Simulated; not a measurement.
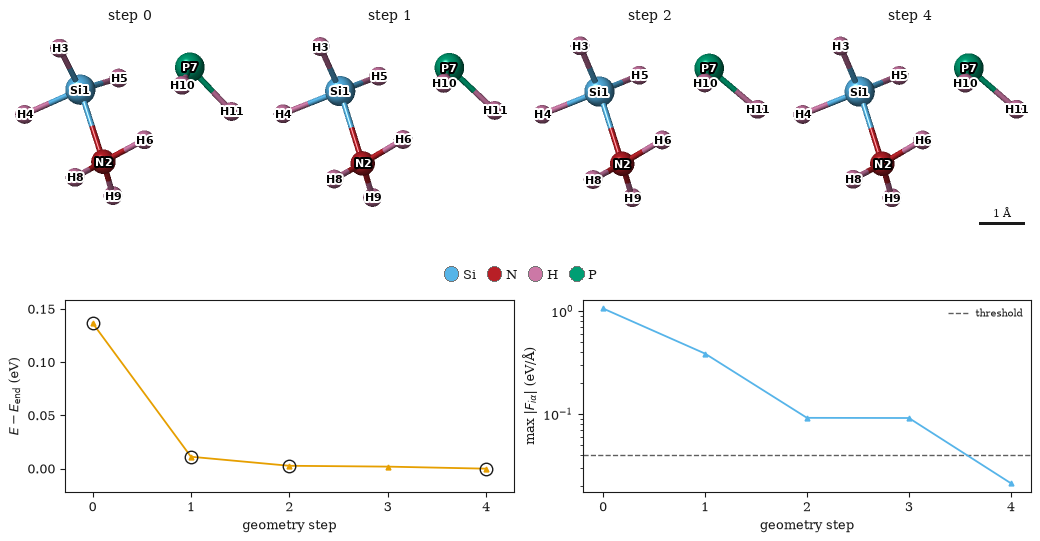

Frames of a constrained relaxation of SiPNH8, marked on the history of the run. Style: ball-and-stick. Shown at a tilt.

The reaction that was planned forms Si1–P7, N2–H6 and breaks Si1–N2, H6–P7 (atoms numbered from 1 in input order).

All numbers below come from RKS PBE0-D4/def2-SVP.

Input
```yaml
crystal:
  periodic: [false, false, false]
  atoms:
    - {symbol: Si, position_ang: [-1.113400, -0.518700, 0.427100]}
    - {symbol: N, position_ang: [0.737400, -0.405000, 0.717600]}
    - {symbol: H, position_ang: [-1.741700, 0.741300, 0.766300]}
    - {symbol: H, position_ang: [-1.371500, -1.389600, 1.606900]}
    - {symbol: H, position_ang: [-1.365700, -1.371000, -0.717300]}
    - {symbol: H, position_ang: [0.852300, 0.261400, -0.183700]}
    - {symbol: P, position_ang: [-0.036300, 1.153500, -1.631000]}
    - {symbol: H, position_ang: [1.012000, 0.043400, 1.586400]}
    - {symbol: H, position_ang: [1.241800, -1.282600, 0.633900]}
    - {symbol: H, position_ang: [0.682600, 2.160200, -1.018000]}
    - {symbol: H, position_ang: [1.102700, 0.607000, -2.188200]}
basis:
  gaussian: {orbitals: def2-SVP}
hamiltonian: {xc: pbe0, dispersion: d4}
relax: {f_tol: 0.04, max_steps: 150, escape_saddle: false, constraints: [{distance: [0, 6]}, {distance: [1, 5]}, {distance: [0, 1]}, {distance: [5, 6]}]}
```

Run as
```bash
dft run in.yaml --threads 4 --pin off --events-out ev --progress --plain --max-ram 9574MiB
```

### Describe the path.

The largest move after the best rigid fit is that of H11, 0.12 Å. Largest moves by element: H 0.12 Å, N 0.05 Å, Si 0.05 Å, P 0.03 Å. Among the contacts that change: P7–H10 1.381 → 1.433 Å, Si1–H3 1.448 → 1.481 Å, Si1–H4 1.489 → 1.513 Å, N2–H8 1.016 → 1.024 Å. Bond angles that change, for instance: H3–Si1–H5 128.4° → 120.8°, N2–Si1–H5 109.2° → 112.4°, N2–Si1–H3 109.8° → 112.5°. Over 4 geometry steps the energy falls by 0.137 eV. Largest force component left free by the constraints: 1.1 eV/Å at the start, 0.021 eV/Å at the end. The run took 7 s on 4 threads of Arm Neoverse V1, on a shared host. From step 0 to 1: H10 moves most (0.09 Å), energy −0.126 eV. From step 1 to 2: H11 moves most (0.07 Å), energy −0.008 eV. From step 2 to 4: H11 moves most (0.03 Å), energy −0.003 eV.

```json
{"step": "0", "E − E(0), eV": "0.0000", "largest force component, eV/Å": "1.0659"}
{"step": "1", "E − E(0), eV": "-0.1256", "largest force component, eV/Å": "0.3882"}
{"step": "2", "E − E(0), eV": "-0.1341", "largest force component, eV/Å": "0.0920"}
{"step": "3", "E − E(0), eV": "-0.1349", "largest force component, eV/Å": "0.0917"}
{"step": "4", "E − E(0), eV": "-0.1368", "largest force component, eV/Å": "0.0213"}
```
